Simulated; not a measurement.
# O_i in SiO₂: formation energy and charge states

An O interstitial, placed in a void with 4 neighbours (O_i) in SiO₂ (P4₂/mnm), in a supercell of 96 atoms. The energies are r²SCAN results of an electronic-structure code. Zero on the horizontal axis is the valence edge.

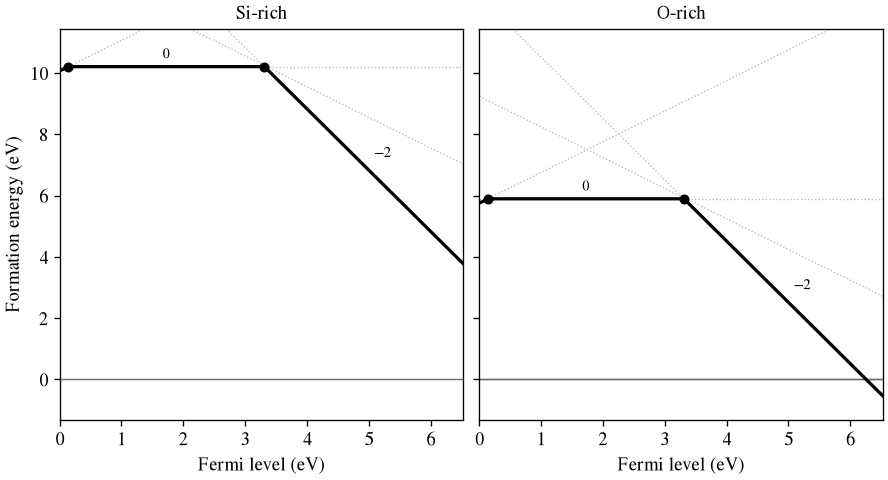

From the valence edge to the conduction edge the lowest charge state goes +1 → 0 → −2. The transition levels are ε(+1/0) = 0.14 eV and ε(0/−2) = 3.31 eV, counted from the valence edge. −1 is never the lowest state: the defect goes from 0 straight to −2, which is called negative-U behaviour. ε(+1/0) lies so close to a band edge that a cell of 96 atoms can't tell it from a shallow level. Going from Si-rich to O-rich conditions lowers all formation energies by 4.31 eV and leaves the transition levels where they are. Dotted lines continue the other charge states. Under O-rich conditions the energy falls below zero for some positions of the Fermi level, where the crystal would take up the defect by itself. Compounds other than the host aren't considered in these limits. Charge states from +1 to −2 were run. Only this site was run; in some charge states another one may be lower. The corrections for finite cell size reach 0.45 eV. The gap is 6.53 eV in r²SCAN, as a rule still less than the measured one.

Unless a measurement is named, the values are calculated.

Wall times in the study that this comes from, which may hold more runs than are used here, all on 4 threads of Arm Neoverse V2, shared host:

| run | level | formula | atoms | charge | k-mesh | cutoff | runs | wall time |
| --- | --- | --- | --- | --- | --- | --- | --- | --- |
| relaxation of atoms | r2SCAN | Si32O65 | 97 | -2 to 0 | 1×1×1 | 500 eV | 2 | 3.3 to 5.1 min each |
| relaxation of atoms | r2SCAN, spin-polarised | Si32O65 | 97 | -2 to +1 | 1×1×1 | 500 eV | 4 | 7.6 to 12 min each |
| relaxation of atoms | r2SCAN | SiO2 | 48 | 0 | 1×1×2 | 500 eV | 1 | 16 s |
| SCF and bands | r2SCAN | SiO2 | 6 | 0 | 7×7×10 | 500 eV | 2 | 3.1 to 3.3 s each |
| SCF, from a saved state | r2SCAN | Si32O65 | 97 | -2 to 0 | 2×2×2 | 500 eV | 6 | 1.9 to 2.2 min each |
| SCF and fields at the nuclei, from a saved state | r2SCAN, spin-polarised | Si32O65 | 97 | -2 to +1 | 2×2×2 | 500 eV | 4 | 5 to 5.4 min each |
| SCF | r2SCAN | SiO2 | 48 | 0 | 2×2×4 | 500 eV | 1 | 30 s |
| place-levels (post-processing) | r2SCAN | Si32O65 | 97 | 0 | – | – | 1 | 0.73 s |

Each time is that of one step. Some steps read the files of earlier runs, which need not all be listed here.
